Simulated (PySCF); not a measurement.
```
atom   x (Å)   y (Å)    z (Å)
  Sn  0.0000  0.0000  -0.0151
   H  0.0000  0.0000   1.7979
```

Core potentials replace the inner electrons of Sn.

These are results of PBE0/def2-TZVPPD, non-relativistic Hamiltonian with scalar-relativistic core potentials where named, at a bond length of 1.813 Å (PySCF 2.14.0), not measurements.

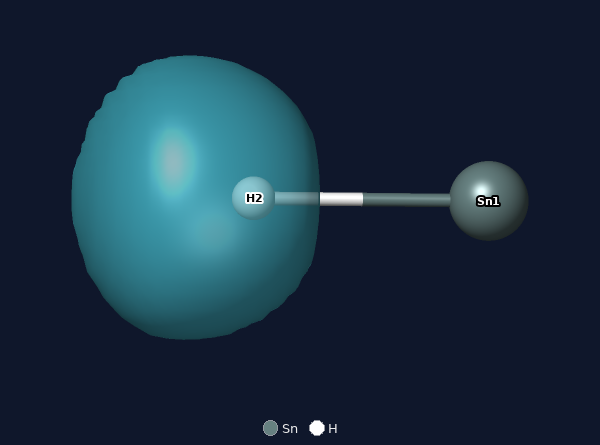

SnH (charge −1, triplet). Isosurface of the ELF at 0.9 (cyan), seen from one side. Core shells and regions of very low density are left out.

Question: Describe the localisation domains.

Answer: At this value the surface marks out one region around a hydrogen nucleus.

Values along some short contacts:
Sn–H (1.81 Å): the ELF climbs to about 1 towards the hydrogen.
